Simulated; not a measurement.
# C$_{2}$H$_{10}$OSi$_{2}$: geometry relaxation

System: C$_{2}$H$_{10}$OSi$_{2}$.
Method: RKS LDA/STO-3G.

It belongs to a series of runs on one base structure; here: end point A relaxed. Figures and captions count atoms from 1; the log counts them from 0 in places.

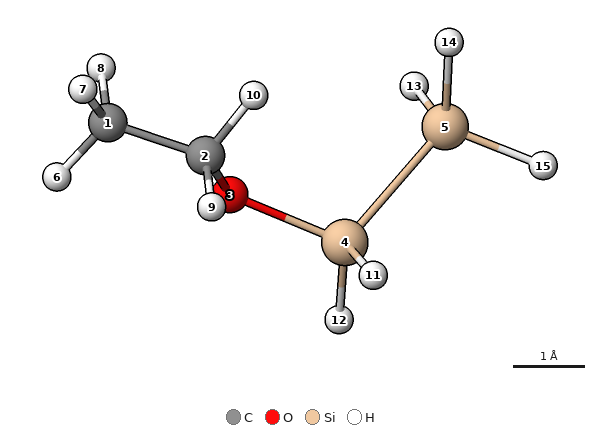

**Figure 1.** The structure as given in the input (ball-and-stick view, seen at a tilt; atoms are numbered from 1 in the order of the input).

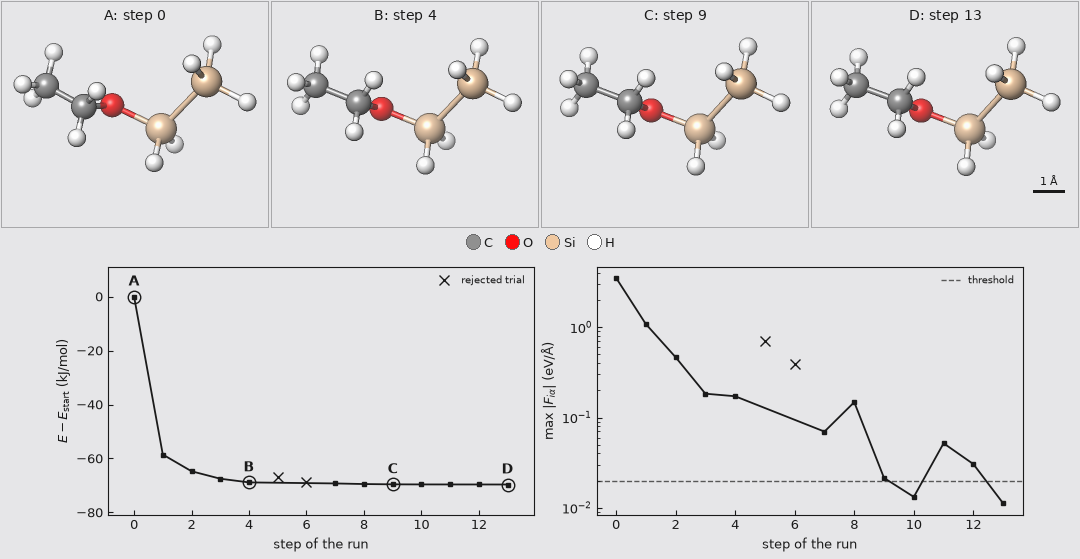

**Figure 2.** Frames of the relaxation (ball-and-stick view, seen at a tilt) above the curves, on which the letters mark them (the first geometry is step 0 here and step 1 in the log).

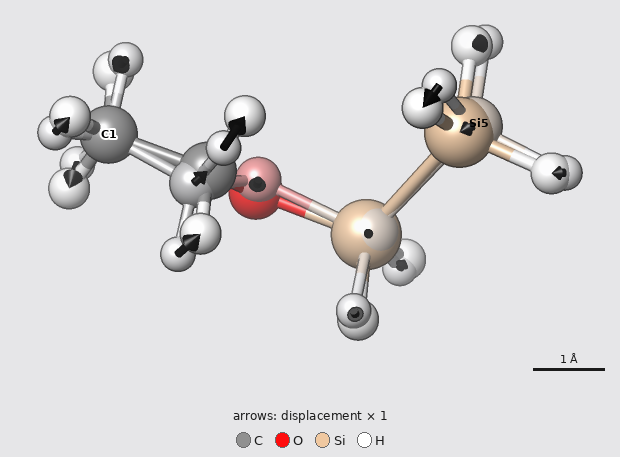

**Figure 3.** Start (faint) and end (solid) with the displacements as black arrows, at true length (ball-and-stick view, seen at a tilt). The two geometries are laid on each other by the best rigid fit. The largest move after the best rigid fit is that of H10, 0.67 Å. Largest moves by element: H 0.67 Å, O 0.31 Å, C 0.28 Å, Si 0.24 Å. Distances before and after: C1–C2 1.460 → 1.544 Å, Si5–H13 1.531 → 1.449 Å, C1–H8 1.154 → 1.101 Å, C2–H9 1.073 → 1.121 Å. Among the angles that change: C2–O3–Si4 118.6° → 108.8°, H6–C1–H8 101.7° → 108.5°, O3–Si4–Si5 109.5° → 114.6°. The energy falls by 69.6 kJ/mol in 13 geometry steps. Largest force component: 3.5 eV/Å at the start, 0.011 eV/Å at the end. The line search rejected the trial steps at points 5, 6 (counted from 0) and went back. (Atoms are counted from 1 in the order of the input.)

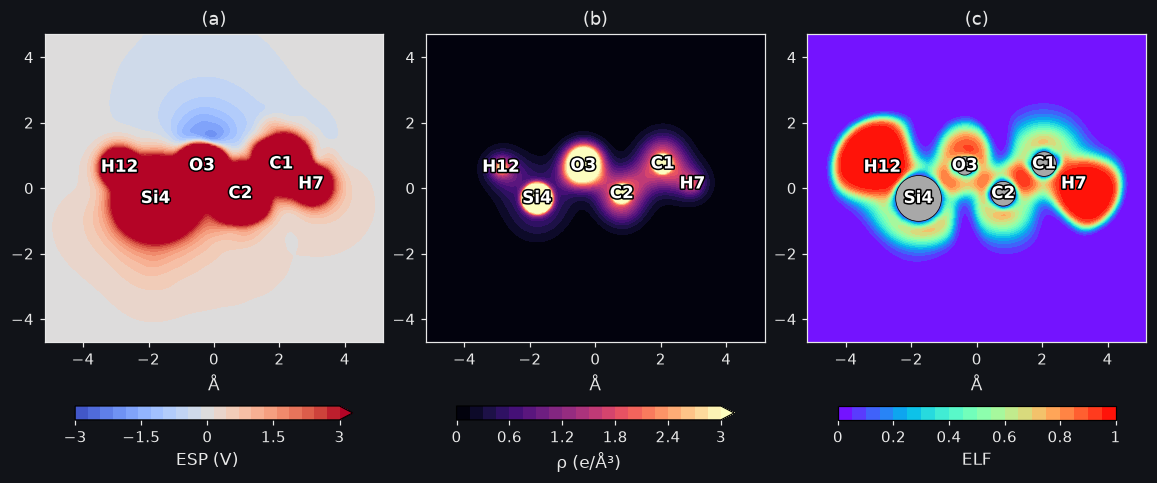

**Figure 4.** (a) molecular electrostatic potential; (b) electron density; (c) ELF on the plane of atoms O3, Si4 and H12. Grey discs, where drawn, cover atomic cores. Atoms in the plane: C, O, Si and H. Si–H (1.45 Å): ρ is about 0.77 e/Å³ halfway; the ELF climbs to about 1 towards the hydrogen.

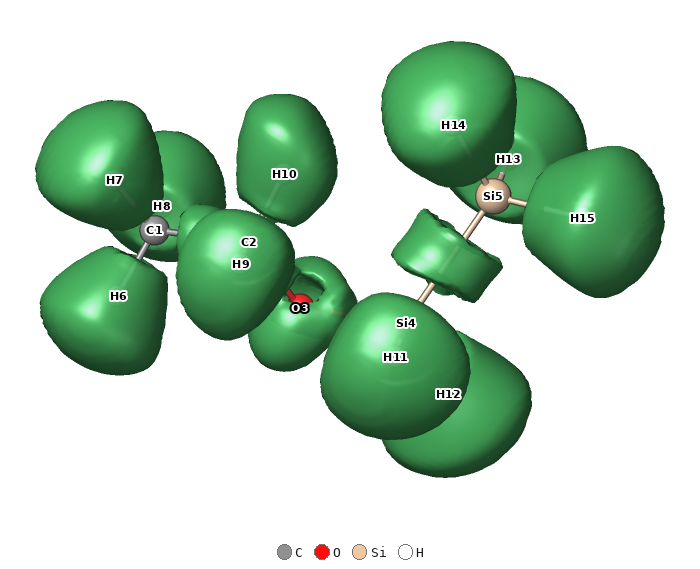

**Figure 5.** Isosurface of the electron localisation function at 0.75 (green), seen face on. Core shells and regions of very low density are left out. Values along some short contacts: C–O (1.45 Å): the ELF peaks at about 0.85 between the atoms, which marks a polar covalent bond.

The input and output of the run follow.

### Input file
```yaml
crystal:
  periodic: [false, false, false]
  atoms:
    - { symbol: C, position_ang: [-2.2934, -0.6404, -1.0193] }
    - { symbol: C, position_ang: [-1.0141, -0.8704, -0.3551] }
    - { symbol: O, position_ang: [-0.0804, 0.0392, -0.8986] }
    - { symbol: Si, position_ang: [1.5884, -0.0032, -0.3052] }
    - { symbol: Si, position_ang: [1.7963, 1.4001, 1.488] }
    - { symbol: H, position_ang: [-2.257, -0.7084, -2.1165] }
    - { symbol: H, position_ang: [-3.0887, -1.2686, -0.651] }
    - { symbol: H, position_ang: [-2.6206, 0.455, -0.8629] }
    - { symbol: H, position_ang: [-0.705, -1.8867, -0.5094] }
    - { symbol: H, position_ang: [-1.117, -0.7226, 0.7514] }
    - { symbol: H, position_ang: [1.8131, -1.4137, 0.1162] }
    - { symbol: H, position_ang: [2.4613, 0.3711, -1.3826] }
    - { symbol: H, position_ang: [1.4765, 2.8495, 1.1145] }
    - { symbol: H, position_ang: [0.8357, 1.0434, 2.6225] }
    - { symbol: H, position_ang: [3.1829, 1.305, 2.0372] }
basis:
  gaussian: { orbitals: STO-3G }
hamiltonian:
  xc: lda
relax:
  f_tol: 0.02
  max_steps: 50
output:
  orbitals: {}
```

Command:
```bash
dft run input.yaml --threads 1 --pin off --max-ram 2048MiB --backend cpu --events-out ev --progress --plain --runs-dir out
```

### What the program printed
```
The last accepted step is kept in [file] (removed where the run ends without a failure and the disk answers)
Engine: dft, aarch64-unknown-linux-gnu
Functional definition: SPW92
  exchange = slater_x
  correlation = pw_c
603 factors; integrals over basis functions are off by at most 1.5e-5 eV
mean field evaluation 1: about -19698.5734 eV, gradient 2.6e1 eV
mean field evaluation 2: about -19692.9443 eV, gradient 5.2e1 eV
mean field evaluation 4: about -19700.7572 eV, gradient 2.2e0 eV
mean field evaluation 8: about -19700.6496 eV, gradient 8.9e-2 eV
mean field -19700.64963059 eV, -723.9855203444 hartree, gradient 3.9e-5 eV, S^2 0.000000; 0 other end points of the search recorded, 0 dependent functions left out
the calculation of the forces begins
reference -19700.64965732 eV, -723.9855213267 hartree; 29, 29 occupied and 14, 14 virtual orbitals, 603 factors
relax step   1: F+E_penalty+E_count = -19700.64963059 eV  Δ(F+E_penalty+E_count) = +0.000e0 eV  max|allowed force component| = 3.536e0 eV/Å  Δτ_max = 0.0000 Å  (23 SCF iters, accepted)
these checks for a lower state are left out or cut short: starts, cluster_reference, orbital_swaps, neighbouring_geometries, increment
603 factors; integrals over basis functions are off by at most 1.5e-5 eV
mean field evaluation 16: about -19701.1806 eV, gradient 6.2e0 eV
mean field -19701.25623854 eV, -724.0078127753 hartree, gradient 1.5e-5 eV, S^2 0.000000; 0 other end points of the search recorded, 0 dependent functions left out
[... from here on the field's lines of each further geometry are left out, up to the last ...]
relax step   2: F+E_penalty+E_count = -19701.25623854 eV  Δ(F+E_penalty+E_count) = -6.066e-1 eV  max|allowed force component| = 1.087e0 eV/Å  Δτ_max = 0.1390 Å  (24 SCF iters, accepted)
relax step   3: F+E_penalty+E_count = -19701.32047965 eV  Δ(F+E_penalty+E_count) = -6.424e-2 eV  max|allowed force component| = 4.664e-1 eV/Å  Δτ_max = 0.1225 Å  (26 SCF iters, accepted)
relax step   4: F+E_penalty+E_count = -19701.34911068 eV  Δ(F+E_penalty+E_count) = -2.863e-2 eV  max|allowed force component| = 1.837e-1 eV/Å  Δτ_max = 0.2000 Å  (24 SCF iters, accepted)
relax step   5: F+E_penalty+E_count = -19701.36328840 eV  Δ(F+E_penalty+E_count) = -1.418e-2 eV  max|allowed force component| = 1.721e-1 eV/Å  Δτ_max = 0.1546 Å  (25 SCF iters, accepted)
relax step   6: F+E_penalty+E_count = -19701.34410412 eV  Δ(F+E_penalty+E_count) = +1.918e-2 eV  max|allowed force component| = 7.039e-1 eV/Å  Δτ_max = 0.1966 Å  (24 SCF iters, rejected (line search))
relax step   7: F+E_penalty+E_count = -19701.36100982 eV  Δ(F+E_penalty+E_count) = +2.279e-3 eV  max|allowed force component| = 3.933e-1 eV/Å  Δτ_max = 0.0983 Å  (24 SCF iters, rejected (line search))
relax step   8: F+E_penalty+E_count = -19701.36728728 eV  Δ(F+E_penalty+E_count) = -3.999e-3 eV  max|allowed force component| = 6.983e-2 eV/Å  Δτ_max = 0.0491 Å  (25 SCF iters, accepted)
relax step   9: F+E_penalty+E_count = -19701.36958741 eV  Δ(F+E_penalty+E_count) = -2.300e-3 eV  max|allowed force component| = 1.480e-1 eV/Å  Δτ_max = 0.0975 Å  (24 SCF iters, accepted)
relax step  10: F+E_penalty+E_count = -19701.37070412 eV  Δ(F+E_penalty+E_count) = -1.117e-3 eV  max|allowed force component| = 2.141e-2 eV/Å  Δτ_max = 0.0098 Å  (20 SCF iters, accepted)
relax step  11: F+E_penalty+E_count = -19701.37105223 eV  Δ(F+E_penalty+E_count) = -3.481e-4 eV  max|allowed force component| = 1.319e-2 eV/Å  Δτ_max = 0.0217 Å  (24 SCF iters, accepted)
relax step  12: F+E_penalty+E_count = -19701.37116262 eV  Δ(F+E_penalty+E_count) = -1.104e-4 eV  max|allowed force component| = 5.184e-2 eV/Å  Δτ_max = 0.0421 Å  (24 SCF iters, accepted)
relax step  13: F+E_penalty+E_count = -19701.37125283 eV  Δ(F+E_penalty+E_count) = -9.021e-5 eV  max|allowed force component| = 3.048e-2 eV/Å  Δτ_max = 0.0210 Å  (25 SCF iters, accepted)
the calculation of the forces begins
reference -19701.37140643 eV, -724.0120451171 hartree; 29, 29 occupied and 14, 14 virtual orbitals, 603 factors
relax step  14: F+E_penalty+E_count = -19701.37138023 eV  Δ(F+E_penalty+E_count) = -1.274e-4 eV  max|allowed force component| = 1.120e-2 eV/Å  Δτ_max = 0.0090 Å  (19 SCF iters, accepted)
603 factors; integrals over basis functions are off by at most 2.6e-5 eV
mean field -19701.37138023 eV, -724.0120441545 hartree, gradient 1.2e-5 eV, S^2 0.000000; 1 other end points of the search recorded, 0 dependent functions left out
the calculation of the forces begins
reference -19701.37140643 eV, -724.0120451171 hartree; 29, 29 occupied and 14, 14 virtual orbitals, 603 factors
Total energy: -19701.37140643 eV, -724.0120451171 hartree
Atom 0 at    -2.302444    -0.624834    -1.006583 Å, force    -0.011205     0.002330    -0.003046 eV/Å
Atom 1 at    -0.933512    -0.615273    -0.293440 Å, force     0.000784    -0.003175     0.006601 eV/Å
Atom 2 at     0.032802     0.008903    -1.181248 Å, force     0.010055     0.003967     0.000141 eV/Å
Atom 3 at     1.576352     0.010880    -0.409569 Å, force    -0.001088    -0.002520     0.000103 eV/Å
Atom 4 at     1.664969     1.192458     1.505213 Å, force    -0.006895     0.003465    -0.000823 eV/Å
Atom 5 at    -2.240627    -1.200461    -1.943372 Å, force     0.001244     0.002481     0.001939 eV/Å
Atom 6 at    -3.065479    -1.083517    -0.357578 Å, force     0.004124     0.000099    -0.002511 eV/Å
Atom 7 at    -2.613332     0.403832    -1.247734 Å, force     0.001374    -0.005085     0.001488 eV/Å
Atom 8 at    -0.656224    -1.668826    -0.031051 Å, force    -0.001162     0.000449    -0.000788 eV/Å
Atom 9 at    -1.037461    -0.066401     0.678153 Å, force     0.001595     0.002069    -0.000791 eV/Å
Atom 10 at     1.986309    -1.363414    -0.132779 Å, force    -0.000810    -0.000918    -0.001937 eV/Å
Atom 11 at     2.470102     0.563577    -1.411171 Å, force     0.000051    -0.002082    -0.000739 eV/Å
Atom 12 at     1.283505     2.576350     1.304408 Å, force     0.000150    -0.003670     0.003810 eV/Å
Atom 13 at     0.796390     0.638196     2.525358 Å, force     0.004113     0.001996    -0.000613 eV/Å
Atom 14 at     3.016651     1.177832     2.030593 Å, force    -0.002331     0.000592    -0.002833 eV/Å
Dipole moment:     0.005566    -0.080944     0.167686 e Å
```

### Trajectory as extended XYZ (Å, eV, eV/Å), 7 of the 14 frames kept, from step=1 to step=14
```
15
Properties=species:S:1:pos:R:3:forces:R:3 step=1 energy=-19700.64963
C    -2.2934   -0.6404   -1.0193   -2.9323   3.5361  -1.5097
C    -1.0141   -0.8704   -0.3551    2.1569   0.3469   2.1987
O    -0.0804    0.0392   -0.8986    2.1257   1.7782  -1.3048
Si    1.5884   -0.0032   -0.3052   -2.2424  -0.9943   1.2156
Si    1.7963    1.4001    1.4880   -0.5026   0.7760   0.8094
H    -2.2570   -0.7084   -2.1165    0.3241  -0.5138  -0.0561
H    -3.0887   -1.2686   -0.6510   -0.6206  -0.6711   0.3526
H    -2.6206    0.4550   -0.8629    0.4235  -1.6648   0.0799
H    -0.7050   -1.8867   -0.5094    0.4884  -1.9924  -0.0324
H    -1.1170   -0.7226    0.7514   -0.2738  -0.2490   0.1053
H     1.8131   -1.4137    0.1162    0.2551   0.6517  -0.2203
H     2.4613    0.3711   -1.3826    0.1418   0.1061  -0.4140
H     1.4765    2.8495    1.1145    0.5006  -1.6084   0.3913
H     0.8357    1.0434    2.6225    1.0607   0.2919  -1.2796
H     3.1829    1.3050    2.0372   -0.9050   0.2068  -0.3358
15
Properties=species:S:1:pos:R:3:forces:R:3 step=3 energy=-19701.32048
C    -2.3318   -0.6107   -1.0346   -0.2087  -0.1832  -0.1853
C    -0.9614   -0.7729   -0.3468    0.0512  -0.1218   0.0887
O    -0.0345    0.1197   -1.0216    0.3478  -0.1770   0.1369
Si    1.5393   -0.0008   -0.2830   -0.4664   0.0769  -0.1909
Si    1.7554    1.3427    1.5114    0.2194  -0.1289  -0.0835
H    -2.2532   -0.8539   -2.1105    0.0258   0.0666   0.1687
H    -3.0816   -1.2840   -0.5831    0.1098   0.0412   0.0144
H    -2.6904    0.4247   -0.9357    0.0133   0.0549  -0.0082
H    -0.6443   -1.8498   -0.4095   -0.0369   0.1336  -0.0182
H    -1.0831   -0.5551    0.7474    0.0431   0.0842  -0.0594
H     1.8408   -1.3803    0.0821   -0.0297  -0.0280  -0.0209
H     2.4394    0.3919   -1.3559    0.0408   0.0666   0.1090
H     1.4957    2.7164    1.1585   -0.0152   0.1842  -0.0399
H     0.8725    1.0020    2.6028   -0.1013  -0.0997   0.0540
H     3.1152    1.2593    2.0077    0.0069   0.0304   0.0345
15
Properties=species:S:1:pos:R:3:forces:R:3 step=5 energy=-19701.36329
C    -2.3145   -0.6245   -1.0235   -0.0390  -0.0346   0.0341
C    -0.9523   -0.6775   -0.2971   -0.0045   0.0501  -0.1721
O     0.0064    0.0378   -1.1259    0.0477  -0.0343   0.0987
Si    1.5565    0.0023   -0.3633   -0.0599   0.0470  -0.0138
Si    1.7104    1.2535    1.5028   -0.0420  -0.0085  -0.0156
H    -2.2163   -1.0170   -2.0481    0.0204  -0.0111   0.0233
H    -3.0576   -1.2302   -0.4812   -0.0159   0.0033   0.0036
H    -2.6777    0.4135   -1.0810    0.0105  -0.0007  -0.0075
H    -0.6618   -1.7484   -0.1430   -0.0109   0.0023   0.0209
H    -1.0770   -0.2295    0.7218    0.0663   0.0199   0.0150
H     1.9251   -1.3764   -0.0557   -0.0006  -0.0096  -0.0049
H     2.4581    0.5078   -1.3833   -0.0008  -0.0116  -0.0010
H     1.4035    2.6439    1.2321   -0.0035  -0.0007   0.0103
H     0.8150    0.7986    2.5488    0.0049  -0.0042  -0.0088
H     3.0604    1.1954    2.0258    0.0272  -0.0071   0.0178
15
Properties=species:S:1:pos:R:3:forces:R:3 step=7 energy=-19701.36101 accepted=F
C    -2.3251   -0.6377   -1.0086    0.1721   0.1842  -0.2085
C    -0.9438   -0.6437   -0.3182    0.1063  -0.0971   0.3933
O     0.0278    0.0368   -1.1584   -0.1782   0.0272  -0.1300
Si    1.5683    0.0204   -0.3819   -0.0282  -0.1177  -0.0437
Si    1.6998    1.2387    1.5061   -0.0292   0.0051   0.0330
H    -2.2381   -1.1018   -2.0035   -0.0731  -0.0166  -0.0106
H    -3.0697   -1.1940   -0.4162    0.0986   0.0051   0.0388
H    -2.6729    0.3991   -1.1374   -0.0581  -0.0111  -0.0224
H    -0.6551   -1.7076   -0.1170    0.0208  -0.0108  -0.0108
H    -1.0441   -0.1575    0.6885   -0.0266  -0.0172  -0.0501
H     1.9365   -1.3601   -0.0803    0.0051  -0.0048   0.0289
H     2.4781    0.5105   -1.4014   -0.0102   0.0545   0.0095
H     1.3829    2.6347    1.2770    0.0162  -0.0075  -0.0020
H     0.7934    0.7447    2.5234   -0.0165  -0.0026   0.0043
H     3.0397    1.1666    2.0571    0.0010   0.0093  -0.0296
15
Properties=species:S:1:pos:R:3:forces:R:3 step=10 energy=-19701.37070
C    -2.3061   -0.6264   -1.0025    0.0114   0.0035  -0.0149
C    -0.9320   -0.6325   -0.2979   -0.0023   0.0055   0.0020
O     0.0292    0.0147   -1.1755   -0.0186  -0.0031   0.0020
Si    1.5723    0.0128   -0.4038    0.0070   0.0037  -0.0034
Si    1.6692    1.2122    1.5001   -0.0002  -0.0082   0.0115
H    -2.2371   -1.1468   -1.9711   -0.0077   0.0069   0.0207
H    -3.0555   -1.1375   -0.3766    0.0069   0.0123  -0.0084
H    -2.6389    0.4081   -1.1838    0.0054  -0.0214   0.0034
H    -0.6514   -1.6923   -0.0656    0.0006   0.0018  -0.0014
H    -1.0300   -0.1099    0.6887   -0.0041  -0.0011  -0.0047
H     1.9713   -1.3627   -0.1164    0.0025   0.0053   0.0037
H     2.4705    0.5509   -1.4094   -0.0011   0.0011   0.0008
H     1.3468    2.6088    1.2833   -0.0017  -0.0116  -0.0069
H     0.7607    0.7011    2.5082    0.0053   0.0034  -0.0031
H     3.0090    1.1487    2.0516   -0.0036   0.0017  -0.0014
15
Properties=species:S:1:pos:R:3:forces:R:3 step=12 energy=-19701.37116
C    -2.3016   -0.6253   -1.0054   -0.0518  -0.0024  -0.0163
C    -0.9328   -0.6186   -0.2930    0.0113  -0.0115   0.0232
O     0.0317    0.0114   -1.1779    0.0273  -0.0001  -0.0136
Si    1.5767    0.0104   -0.4087   -0.0259   0.0144  -0.0181
Si    1.6631    1.1957    1.5036    0.0153  -0.0077   0.0176
H    -2.2411   -1.1972   -1.9455    0.0024   0.0186   0.0280
H    -3.0649   -1.0865   -0.3574    0.0214   0.0109  -0.0196
H    -2.6121    0.4052   -1.2417    0.0040  -0.0251   0.0028
H    -0.6544   -1.6736   -0.0365   -0.0031   0.0106  -0.0008
H    -1.0368   -0.0747    0.6817    0.0018  -0.0051  -0.0064
H     1.9869   -1.3647   -0.1362   -0.0008   0.0036   0.0097
H     2.4689    0.5650   -1.4107    0.0016  -0.0029  -0.0012
H     1.2948    2.5831    1.3020   -0.0006  -0.0081  -0.0068
H     0.7864    0.6501    2.5215    0.0033  -0.0004  -0.0009
H     3.0130    1.1691    2.0335   -0.0062   0.0051   0.0024
15
Properties=species:S:1:pos:R:3:forces:R:3 step=14 energy=-19701.37138
C    -2.3024   -0.6248   -1.0066   -0.0112   0.0023  -0.0030
C    -0.9335   -0.6153   -0.2934    0.0008  -0.0032   0.0066
O     0.0328    0.0089   -1.1812    0.0101   0.0040   0.0001
Si    1.5764    0.0109   -0.4096   -0.0011  -0.0025   0.0001
Si    1.6650    1.1925    1.5052   -0.0069   0.0035  -0.0008
H    -2.2406   -1.2005   -1.9434    0.0012   0.0025   0.0019
H    -3.0655   -1.0835   -0.3576    0.0041   0.0001  -0.0025
H    -2.6133    0.4038   -1.2477    0.0014  -0.0051   0.0015
H    -0.6562   -1.6688   -0.0311   -0.0012   0.0004  -0.0008
H    -1.0375   -0.0664    0.6782    0.0016   0.0021  -0.0008
H     1.9863   -1.3634   -0.1328   -0.0008  -0.0009  -0.0019
H     2.4701    0.5636   -1.4112    0.0001  -0.0021  -0.0007
H     1.2835    2.5764    1.3044    0.0001  -0.0037   0.0038
H     0.7964    0.6382    2.5254    0.0041   0.0020  -0.0006
H     3.0167    1.1778    2.0306   -0.0023   0.0006  -0.0028
```

### Key numbers

- outcome: converged
- total energy: −19701.3714 eV
- mean-field energy: −19701.3714 eV
- largest force (length of the vector) at the end: 0.012 eV/Å
- hardware: 1 thread of Arm Neoverse V2, 24 GiB of memory available, shared host
- wall time: 30 s
- peak memory: 0.13 GiB
